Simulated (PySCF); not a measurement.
# C₃H₈N₂O₂Si: a tour of settings

Which settings matter for C₃H₈N₂O₂Si (`CO[Si@@H](N)OCC#N`)?

Computed with PySCF 2.14.0, with density-fitted response routines of our own, on a single molecule, in the gas phase or a continuum. Atoms are numbered from 0 throughout.

## 1. Starting geometry

16 atoms, charge 0, multiplicity 1; geometry from: GFN2-xTB.

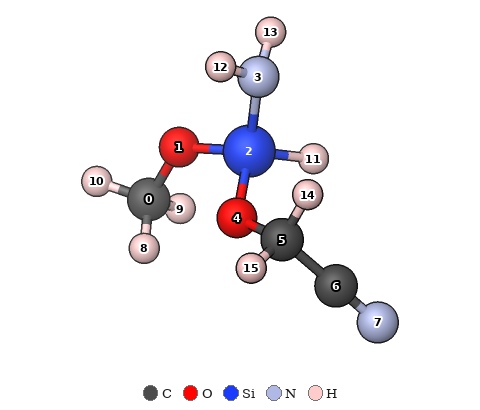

As it starts; carbon dark grey, oxygen red, silicon blue, nitrogen light blue, hydrogen pink, atoms numbered.

## 2. Nuclear shieldings: PBE0/IGLO-II

What the job is given:

```
{"job": {"kind": "nmr", "xc": "PBE0", "basis": "IGLO-II", "pop": false}, "charge": 0, "multiplicity": 1}
C     -1.726762    -1.989544     0.442418
O     -1.731201    -0.661850    -0.003842
Si    -0.496134     0.227587    -0.549855
N     -0.966612     1.869805    -0.763749
O      0.629436     0.160404     0.635618
C      1.850249     0.837655     0.643716
C      2.876958     0.090124    -0.055038
N      3.666265    -0.524496    -0.607041
H     -0.919423    -2.157030     1.156492
H     -1.601504    -2.672625    -0.400726
H     -2.686333    -2.181625     0.923631
H      0.041691    -0.231437    -1.824911
H     -1.265389     2.378114     0.055387
H     -1.596917     2.073573    -1.521086
H      1.756622     1.823115     0.168346
H      2.161455     0.967174     1.689229
```

Method: GIAO PBE0/IGLO-II NMR shielding, non-relativistic, gas phase.

The run is started by

```bash
$ OMP_NUM_THREADS=1 python probes_run.py task.json out
```

This one command runs all jobs of the session in turn.

The program printed:

```text
coarse grid: 14144 points
cycle   1  E = -667.9998555490  dE =  1.159e+00  |g| = 1.024e+00  |ddm| = 3.095e+00
cycle   2  E = -667.6585648525  dE =  3.413e-01  |g| = 1.686e+00  |ddm| = 1.674e+00
cycle   3  E = -668.1760007782  dE = -5.174e-01  |g| = 2.585e-01  |ddm| = 1.151e+00
cycle   4  E = -668.1864219360  dE = -1.042e-02  |g| = 1.268e-01  |ddm| = 1.895e-01
cycle   5  E = -668.1895806465  dE = -3.159e-03  |g| = 2.630e-02  |ddm| = 8.085e-02
cycle   6  E = -668.1897026964  dE = -1.220e-04  |g| = 8.015e-03  |ddm| = 1.864e-02
cycle   7  E = -668.1897146277  dE = -1.193e-05  |g| = 1.438e-03  |ddm| = 5.167e-03
cycle   8  E = -668.1897150505  dE = -4.228e-07  |g| = 3.355e-04  |ddm| = 1.173e-03
final grid: 132928 points
cycle   9  E = -668.1971691887  dE = -6.742e-05  |g| = 1.275e-02  |ddm| = 1.890e-02
cycle  10  E = -668.1971397634  dE =  2.943e-05  |g| = 1.813e-02  |ddm| = 1.484e-02
cycle  11  E = -668.1971965215  dE = -5.676e-05  |g| = 1.564e-03  |ddm| = 9.797e-03
cycle  12  E = -668.1971970075  dE = -4.860e-07  |g| = 3.298e-04  |ddm| = 1.176e-03
cycle  13  E = -668.1971970160  dE = -8.582e-09  |g| = 2.727e-04  |ddm| = 3.028e-04
cycle  14  E = -668.1971970309  dE = -1.484e-08  |g| = 4.930e-05  |ddm| = 1.597e-04
cycle  15  E = -668.1971970314  dE = -5.098e-10  |g| = 9.960e-06  |ddm| = 3.414e-05
converged SCF energy = -668.1971970314

GIAO shielding tensors (ppm)
atom      isotropic    diamagn.    paramagn.     s11        s22        s33       span
  0 C      137.188     241.310    -104.123    111.006    112.754    187.803     76.797
  1 O      296.073     397.873    -101.799    241.116    314.606    332.497     91.381
  2 Si     398.359     885.697    -487.338    365.817    409.187    420.072     54.255
  3 N      240.714     319.081     -78.367    217.065    230.783    274.292     57.227
  4 O      299.941     399.548     -99.608    265.269    305.134    329.419     64.150
  5 C      139.463     239.233     -99.770    115.919    122.663    179.807     63.888
  6 C       68.768     261.292    -192.524    -45.970    -42.132    294.406    340.376
  7 N      -33.593     338.399    -371.992   -193.935   -184.755    277.912    471.847
  8 H       28.201      30.693      -2.492     23.242     27.413     33.947     10.706
  9 H       28.306      29.768      -1.463     24.327     25.875     34.715     10.389
 10 H       28.354      29.075      -0.721     24.086     26.159     34.818     10.731
 11 H       26.946      32.957      -6.011     24.163     24.837     31.839      7.676
 12 H       31.802      32.043      -0.241     25.956     27.654     41.795     15.839
 13 H       31.682      30.900       0.782     25.665     27.243     42.138     16.473
 14 H       27.466      27.931      -0.465     22.590     28.271     31.537      8.946
 15 H       27.690      26.984       0.706     22.662     27.103     33.304     10.642
```

It took 39 s on 1 thread of Arm Neoverse V1, shared host; peak memory 0.95 GiB.

The references, computed at this level on geometries of the same kind, shield at (ppm): 1H TMS 32.10, 13C TMS 189.0, 29Si TMS 350.9, 15N NH3 267.1, 17O H2O 336.1. Their shielding less the atom's gives the shift. The references are single molecules in the gas phase, so shifts against H2O, NH3, PH3, H3PO4 or CFCl3 are not on the usual liquid scales and can be off by tens of ppm. Atoms listed in one row are averaged.

```
      atoms                                         environment  σ (ppm)  δ (ppm)
         C6                                      nitrile carbon     68.8    120.3
         C0                           methyl carbon bonded to O    137.2     51.8
         C5                 sp3 CH2 bonded to O, α to a nitrile    139.5     49.6
        H11              hydrogen on a silicon bonded to N, 2 O    26.95     5.16
        H14  hydrogen on an sp3 CH2 bonded to O, α to a nitrile    27.47     4.64
        H15  hydrogen on an sp3 CH2 bonded to O, α to a nitrile    27.69     4.41
H8, H9, H10             hydrogen on a methyl carbon bonded to O    28.29     3.81
   H12, H13                 hydrogen on a nitrogen bonded to Si    31.74     0.36
         O1                              oxygen bonded to C, Si    296.1     40.0
         O4                              oxygen bonded to C, Si    299.9     36.2
        Si2                         silicon bonded to N, 2 O, H    398.4    -47.5
         N7                                    nitrile nitrogen    -33.6    300.7
         N3                          nitrogen bonded to Si, 2 H    240.7     26.4
```

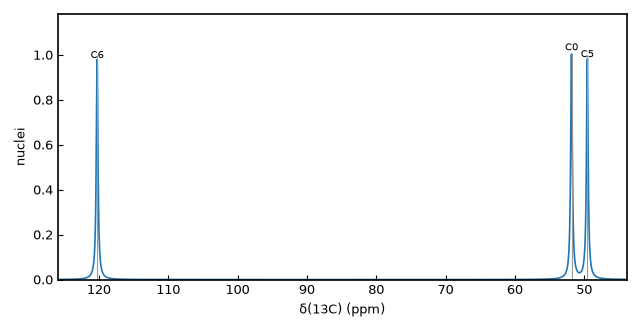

13C lines at the computed shifts, without couplings. Lines are broadened to a width of 0.28 ppm (Lorentzian).

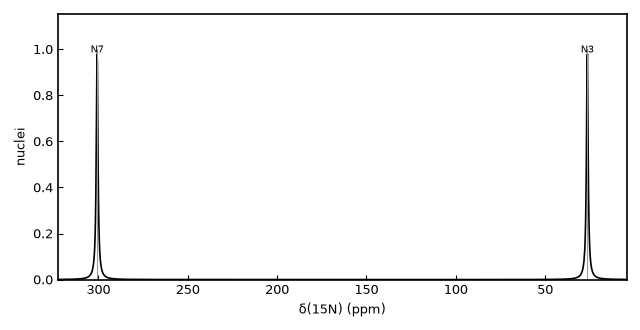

15N lines at the computed shifts, without couplings. Lines are broadened to a width of 1 ppm (Lorentzian).

Orbitals, density, ELF and potential are computed afterwards from the orbital file.

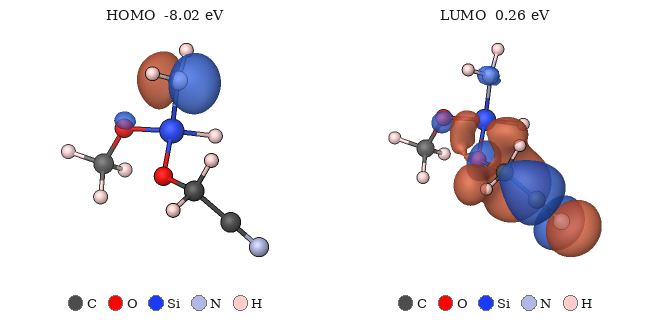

Frontier orbitals at PBE0/IGLO-II; each surface holds 70 % of the orbital's density, blue and red mark the sign.

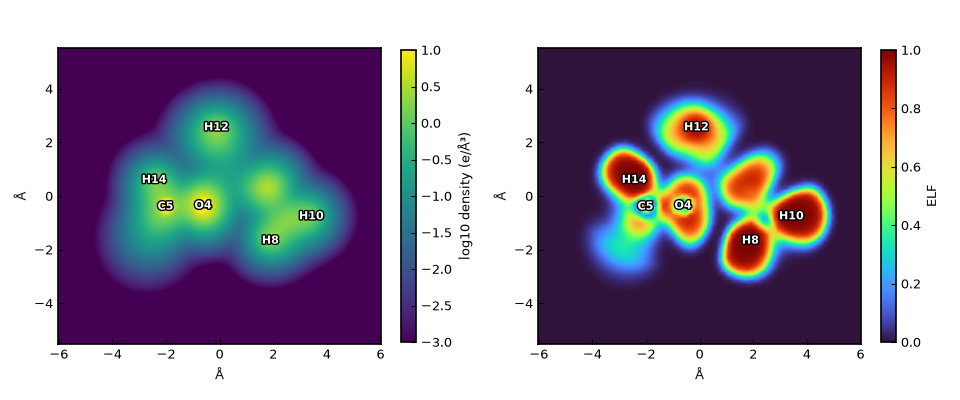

Density (left) and ELF (right) in a plane through or near 6 of the atoms.

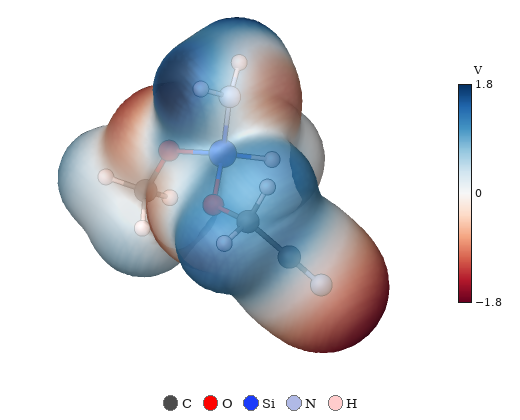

Electrostatic potential on the surface of density 0.002 e/bohr³; red is low, blue high. It runs from -1.73 V near N7 to 1.80 V near H13.

## 3. NMR shieldings: PBE0/def2-SVPD

Same as in step 2 but for these lines:

```diff
@@ -1,2 +1,2 @@
-{"job": {"kind": "nmr", "xc": "PBE0", "basis": "IGLO-II", "pop": false}, "charge": 0, "multiplicity": 1}
+{"job": {"kind": "nmr", "xc": "PBE0", "basis": "def2-SVPD", "pop": true, "grid": 4, "scf": {"level_shift": 0.3}}, "charge": 0, "multiplicity": 1}
 C     -1.726762    -1.989544     0.442418
```

With the program's defaults for keys left out, this is: GIAO PBE0/def2-SVPD NMR shielding, non-relativistic, gas phase.

The program printed:

```text
final grid: 352680 points
cycle   1  E = -667.4982069491  dE =  1.185e+00  |g| = 1.057e+00  |ddm| = 5.351e+00
cycle   2  E = -667.5441213122  dE = -4.591e-02  |g| = 1.060e+00  |ddm| = 2.663e+00
cycle   3  E = -667.7361051970  dE = -1.920e-01  |g| = 2.631e-01  |ddm| = 8.874e-01
cycle   4  E = -667.7493529327  dE = -1.325e-02  |g| = 7.338e-02  |ddm| = 3.162e-01
cycle   5  E = -667.7506467391  dE = -1.294e-03  |g| = 1.202e-02  |ddm| = 1.300e-01
cycle   6  E = -667.7506868330  dE = -4.009e-05  |g| = 6.283e-03  |ddm| = 4.570e-02
cycle   7  E = -667.7506958287  dE = -8.996e-06  |g| = 2.288e-03  |ddm| = 1.557e-02
cycle   8  E = -667.7506972908  dE = -1.462e-06  |g| = 6.258e-04  |ddm| = 8.063e-03
cycle   9  E = -667.7506974786  dE = -1.877e-07  |g| = 1.926e-04  |ddm| = 3.971e-03
cycle  10  E = -667.7506975108  dE = -3.221e-08  |g| = 8.926e-05  |ddm| = 2.170e-03
cycle  11  E = -667.7506975181  dE = -7.287e-09  |g| = 3.964e-05  |ddm| = 1.013e-03
cycle  12  E = -667.7506975197  dE = -1.617e-09  |g| = 1.870e-05  |ddm| = 4.953e-04
cycle  13  E = -667.7506975200  dE = -3.774e-10  |g| = 8.734e-06  |ddm| = 2.457e-04
level shift removed, Fock matrix diagonalised once more
converged SCF energy = -667.7506975200

GIAO shielding tensors (ppm)
atom      isotropic    diamagn.    paramagn.     s11        s22        s33       span
  0 C      145.846     241.319     -95.473    120.459    122.465    194.614     74.155
  1 O      305.707     371.021     -65.313    257.209    321.118    338.795     81.587
  2 Si     453.692     893.313    -439.621    422.366    463.073    475.637     53.271
  3 N      248.895     280.713     -31.817    229.084    240.182    277.420     48.337
  4 O      308.227     391.770     -83.542    278.000    311.245    335.438     57.438
  5 C      148.102     254.148    -106.046    124.540    131.205    188.561     64.022
  6 C       84.306     281.681    -197.375    -22.163    -17.628    292.709    314.872
  7 N       -8.233     300.052    -308.285   -158.931   -147.362    281.592    440.523
  8 H       27.929      34.679      -6.750     23.013     27.003     33.770     10.758
  9 H       28.035      29.682      -1.647     24.041     25.604     34.459     10.418
 10 H       27.999      28.068      -0.069     23.700     25.812     34.484     10.784
 11 H       26.727      32.636      -5.909     23.927     24.566     31.689      7.762
 12 H       31.435      30.682       0.753     25.441     27.234     41.628     16.187
 13 H       31.259      29.688       1.571     25.167     26.702     41.908     16.741
 14 H       27.037      27.106      -0.068     22.116     27.772     31.225      9.109
 15 H       27.247      24.977       2.270     22.173     26.654     32.915     10.742
```

Run time: 84 s. Hardware: 1 thread of Arm Neoverse V1, shared host; peak memory 0.94 GiB.

In short: δ C6 109.8, C0 48.3, C5 46.0, O1 32.6, H11 5.15, H14 4.84 ppm.

## 4. Spin-spin couplings: PBE0/def2-SVP in dichloromethane

Same as in step 3 but for these lines:

```diff
@@ -1,2 +1,2 @@
-{"job": {"kind": "nmr", "xc": "PBE0", "basis": "def2-SVPD", "pop": true, "grid": 4, "scf": {"level_shift": 0.3}}, "charge": 0, "multiplicity": 1}
+{"job": {"kind": "j", "xc": "PBE0", "basis": "def2-SVP", "solvent": "dichloromethane", "scf": {"guess": "sap", "level_shift": 0.1}}, "charge": 0, "multiplicity": 1}
 C     -1.726762    -1.989544     0.442418
```

Method: PBE0/def2-SVP indirect spin-spin coupling, non-relativistic, IEF-PCM dichloromethane.

The program printed:

```text
final grid: 132928 points
cycle   1  E = -665.3809012562  dE =  1.230e-01  |g| = 3.186e+00  |ddm| = 5.834e+00
cycle   2  E = -660.1044468763  dE =  5.276e+00  |g| = 4.810e+00  |ddm| = 7.291e+00
cycle   3  E = -667.5009833266  dE = -7.397e+00  |g| = 1.014e+00  |ddm| = 5.702e+00
cycle   4  E = -667.7098967888  dE = -2.089e-01  |g| = 3.205e-01  |ddm| = 9.607e-01
cycle   5  E = -667.7287175320  dE = -1.882e-02  |g| = 9.656e-02  |ddm| = 2.859e-01
cycle   6  E = -667.7308031125  dE = -2.086e-03  |g| = 1.280e-02  |ddm| = 8.480e-02
cycle   7  E = -667.7308322040  dE = -2.909e-05  |g| = 6.905e-03  |ddm| = 1.708e-02
cycle   8  E = -667.7308421966  dE = -9.993e-06  |g| = 1.535e-03  |ddm| = 6.364e-03
cycle   9  E = -667.7308427454  dE = -5.488e-07  |g| = 6.977e-04  |ddm| = 1.895e-03
cycle  10  E = -667.7308428607  dE = -1.153e-07  |g| = 2.191e-04  |ddm| = 6.642e-04
cycle  11  E = -667.7308428742  dE = -1.352e-08  |g| = 7.628e-05  |ddm| = 3.387e-04
cycle  12  E = -667.7308428755  dE = -1.332e-09  |g| = 4.610e-05  |ddm| = 1.077e-04
cycle  13  E = -667.7308428760  dE = -4.202e-10  |g| = 1.309e-05  |ddm| = 2.850e-05
level shift removed, Fock matrix diagonalised once more
converged SCF energy = -667.7308428760

Indirect spin-spin couplings (Hz)
  i      j    bonds     total        FC       PSO       DSO        SD
  0 C    1 O    1      9.956    11.836    -1.739    -0.140         -
  0 C    2 Si   2      2.715     2.466     0.223     0.040    -0.014
  0 C    3 N    3     -0.670    -0.673     0.001     0.042    -0.040
  0 C    4 O    3     -0.781    -0.769    -0.002    -0.010         -
  0 C    8 H    1    186.073   185.146     0.089     0.838         -
  0 C    9 H    1    185.234   184.316     0.115     0.802         -
  0 C   10 H    1    199.414   198.583     0.057     0.774         -
  0 C   11 H    3     -0.309    -0.209     0.067    -0.167         -
  0 C   12 H    4     -0.478    -0.327     0.158    -0.308         -
  0 C   13 H    4     -0.518    -0.343     0.170    -0.344         -
  1 O    2 Si   1     -9.860    -4.255    -5.804     0.085     0.114
  1 O    3 N    2      3.459     3.555    -0.128    -0.006     0.038
  1 O    5 C    3     -0.723    -0.796     0.021     0.052         -
  1 O    8 H    2     -1.762    -1.006    -0.818     0.063         -
  1 O    9 H    2     -2.631    -1.887    -0.813     0.069         -
  1 O   10 H    2    -10.100    -9.359    -0.782     0.041         -
  1 O   11 H    2    -12.482   -12.883     0.231     0.170         -
  1 O   12 H    3      1.414     1.382    -0.005     0.037         -
  1 O   13 H    3      1.532     1.530    -0.065     0.067         -
  1 O   14 H    4      0.297     0.125    -0.021     0.193         -
  1 O   15 H    4      0.173     0.088    -0.068     0.153         -
  2 Si   3 N    1     27.356    29.671    -2.609     0.054     0.240
  2 Si   4 O    1     -7.313    -2.800    -4.872     0.090     0.269
  2 Si   5 C    2      0.921     0.703     0.205     0.017    -0.005
  2 Si   6 C    3      0.005     0.011     0.006    -0.016     0.004
  2 Si   8 H    3     -1.403    -1.548     0.120     0.013     0.012
  2 Si   9 H    3     -0.095    -0.226     0.068     0.073    -0.009
  2 Si  10 H    3     -8.276    -8.223    -0.321     0.351    -0.084
  2 Si  11 H    1   -220.709  -220.875     1.018    -0.593    -0.260
  2 Si  12 H    2      4.000     2.968     0.761     0.207     0.064
  2 Si  13 H    2     -0.906    -1.790     0.698     0.212    -0.026
  2 Si  14 H    3     -2.327    -2.389     0.139    -0.093     0.016
  2 Si  15 H    3     -5.823    -5.807    -0.262     0.317    -0.070
  3 N    4 O    2      2.847     3.015    -0.198    -0.004     0.034
  3 N    5 C    3     -1.293    -1.287    -0.012    -0.004     0.010
  3 N    8 H    4      0.151     0.054    -0.043     0.140     0.001
  3 N   11 H    2    -14.968   -15.174     0.121     0.071     0.015
  3 N   12 H    1    -89.944   -86.707    -2.724    -0.349    -0.165
  3 N   13 H    1    -92.081   -88.828    -2.731    -0.337    -0.185
  4 O    5 C    1      9.479    11.122    -1.475    -0.168         -
  4 O    6 C    2     -2.436    -2.910     0.514    -0.040         -
  4 O    7 N    3      1.461     1.576    -0.065    -0.013    -0.037
  4 O    8 H    4     -0.168    -0.071     0.143    -0.240         -
  4 O    9 H    4     -0.240    -0.258    -0.043     0.061         -
  4 O   10 H    4      0.221     0.173    -0.065     0.113         -
  4 O   11 H    2    -10.835   -11.128     0.166     0.127         -
  4 O   12 H    3      0.042    -0.047     0.093    -0.003         -
  4 O   13 H    3     -3.006    -3.300    -0.032     0.326         -
  4 O   14 H    2     -2.573    -1.800    -0.799     0.027         -
  4 O   15 H    2     -8.706    -7.946    -0.761     0.001         -
  5 C    6 C    1    158.803   160.060    -1.555     0.299         -
  5 C    7 N    2      2.534     2.289     0.286     0.060    -0.101
  5 C   11 H    3     -0.031     0.017     0.015    -0.064         -
  5 C   14 H    1    187.587   186.517    -0.018     1.089         -
  5 C   15 H    1    206.274   205.312    -0.067     1.029         -
  6 C    7 N    1    -54.163   -49.378     0.762    -0.008    -5.540
  6 C   14 H    2    -13.361   -13.383    -0.055     0.077         -
  6 C   15 H    2    -14.196   -14.201    -0.030     0.035         -
  7 N   11 H    5     -0.197    -0.213     0.067    -0.027    -0.024
  7 N   14 H    3     -3.426    -3.276    -0.337     0.191    -0.004
  7 N   15 H    3     -3.487    -3.344    -0.334     0.199    -0.007
  8 H    9 H    2    -10.669   -10.279     1.912    -2.301         -
  8 H   10 H    2    -11.113   -10.626     1.969    -2.456         -
  8 H   11 H    4     -0.384     0.073     0.293    -0.750         -
  8 H   12 H    5     -0.414     0.035     0.436    -0.885         -
  8 H   13 H    5     -0.628     0.063     0.793    -1.484         -
  8 H   14 H    6     -0.333     0.021     0.561    -0.915         -
  9 H   10 H    2    -11.284   -10.771     2.015    -2.529         -
  9 H   11 H    4      0.276     0.072    -0.316     0.520         -
  9 H   12 H    5     -0.555     0.069     0.780    -1.404         -
  9 H   13 H    5     -0.388     0.059     0.467    -0.914         -
  9 H   14 H    6     -0.451     0.004     0.594    -1.048         -
  9 H   15 H    6     -0.327    -0.004     0.557    -0.880         -
 10 H   11 H    4     -0.767    -0.100     0.886    -1.554         -
 10 H   12 H    5     -0.309     0.003     0.407    -0.719         -
 10 H   13 H    5     -0.382     0.009     0.541    -0.933         -
 10 H   14 H    6     -0.416     0.022     0.669    -1.107         -
 10 H   15 H    6     -0.261     0.008     0.487    -0.756         -
 11 H   12 H    3      4.432     6.034     1.391    -2.993         -
 11 H   13 H    3     -0.659    -0.418     0.102    -0.343         -
 11 H   15 H    4     -0.949    -0.283     0.993    -1.658         -
 12 H   13 H    2     -8.925    -9.046     4.464    -4.343         -
 12 H   14 H    5      0.356    -0.000    -0.482     0.838         -
 13 H   14 H    5     -0.247     0.009     0.590    -0.846         -
 13 H   15 H    5     -0.561    -0.013     1.011    -1.558         -
 14 H   15 H    2    -16.233   -15.995     1.717    -1.954         -
```

It took 40 s on 1 thread of Arm Neoverse V1, shared host; peak memory 0.89 GiB.

This basis has no tight s functions, so the Fermi-contact terms are rough.

Couplings of 1 Hz or more over one to four bonds, nine at most for each number, with means over like pairs (isotopes 13C, 1H, 15N, 17O, 29Si):

```
   pair  bonds  J (Hz)  Fermi contact (Hz)  dihedral (°)
Si2–H11      1  -220.7              -220.9             –
 C5–H15      1   206.3               205.3             –
  C0–H8      1   190.2               189.3             –
 C5–H14      1   187.6               186.5             –
  C5–C6      1   158.8               160.1             –
 N3–H12      1   -91.0               -87.8             –
  C6–N7      1   -54.2               -49.4             –
 Si2–N3      1    27.4                29.7             –
  C0–O1      1    10.0                11.8             –
H14–H15      2   -16.2               -16.0             –
 N3–H11      2   -15.0               -15.2             –
 C6–H15      2   -14.2               -14.2             –
 C6–H14      2   -13.4               -13.4             –
 O1–H11      2   -12.5               -12.9             –
  H8–H9      2   -11.0               -10.6             –
 O4–H11      2   -10.8               -11.1             –
H12–H13      2    -8.9                -9.0             –
 O4–H15      2    -8.7                -7.9             –
Si2–H15      3    -5.8                -5.8           155
 N7–H15      3    -3.5                -3.3             –
 N7–H14      3    -3.4                -3.3             –
 Si2–H8      3    -3.3                -3.3             –
Si2–H14      3    -2.3                -2.4            35
H11–H12      3     1.9                 2.8             –
 O4–H12      3    -1.5                -1.7             –
 O1–H12      3     1.5                 1.5            62
  O4–N7      3     1.5                 1.6             –
```

Means hide unlike values in this fixed geometry: Si2–H8 from -8.3 to -0.1 Hz; H11–H12 from -0.7 to 4.4 Hz. They hold only if the pairs exchange fast.

The spin-dipole term was solved for some atoms only; pairs without it lack that part.

The response was solved for the nuclei of C, H, N, Si alone, so couplings that need other nuclei can be missing.

Quadrupole couplings from the field gradients of the same density:

```
atom  isotope  eQq/h (MHz)     η
  O4      17O        -10.3  0.32
  O1      17O       -9.486  0.35
  N3      14N       -3.945  0.34
  N7      14N       -3.771  0.18
```

Shifts (PBE0/IGLO-II, unscaled) and these couplings together give the proton spectrum at 600 MHz below.

1H NMR δ 5.16 (s, 1H), 4.64 (d, J = 16.2 Hz, 1H), 4.41 (d, J = 16.2 Hz, 1H), 3.81 (s, 3H), 0.36 (br s, 2H).

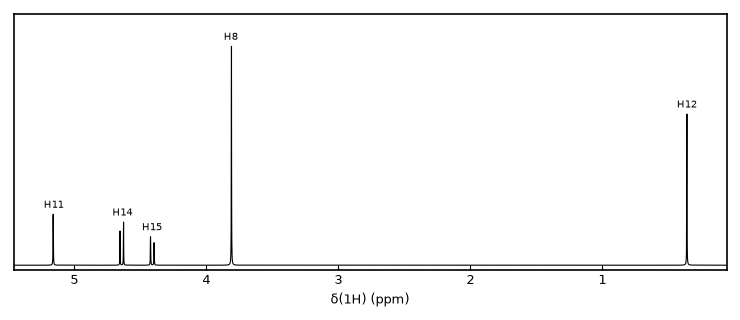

Simulated proton spectrum at 600 MHz, by exact diagonalisation of each spin system; lines 1.2 Hz wide, exchangeable protons uncoupled.

(Continued in part 2 of 2.)
